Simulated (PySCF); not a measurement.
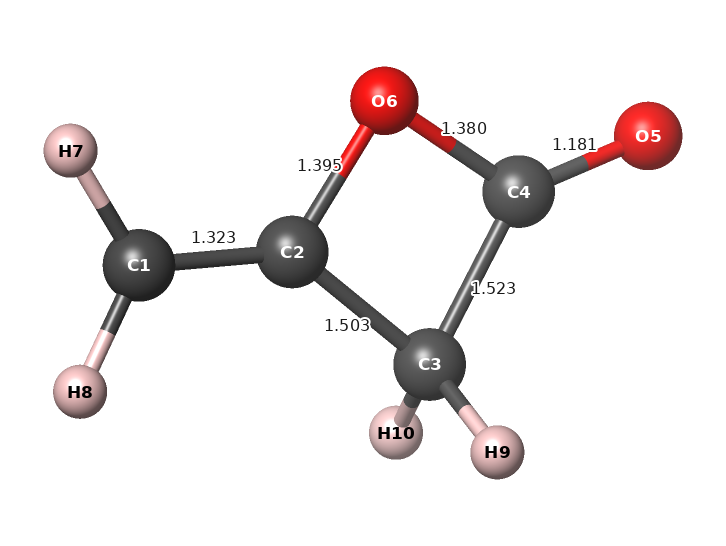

The numbers beside the sticks are distances in Å. Sticks don't show bond order. Computed geometry: PBE0-D3(BJ)/def2-SVP optimisation. No frequency run is at hand to confirm it as a minimum.

> Assign a bond order to each marked bond.

C1–C2 double; C2–C3 single; C2–O6 single; C3–C4 single; C4–O5 double; C4–O6 single.

> Give the structure as SMILES.

C=C1CC(=O)O1

Time and hardware: the PBE0-D3(BJ)/def2-SVP geometry optimisation behind this (10 atoms in its input) took 18 s (wall time) on one thread (processor not recorded).
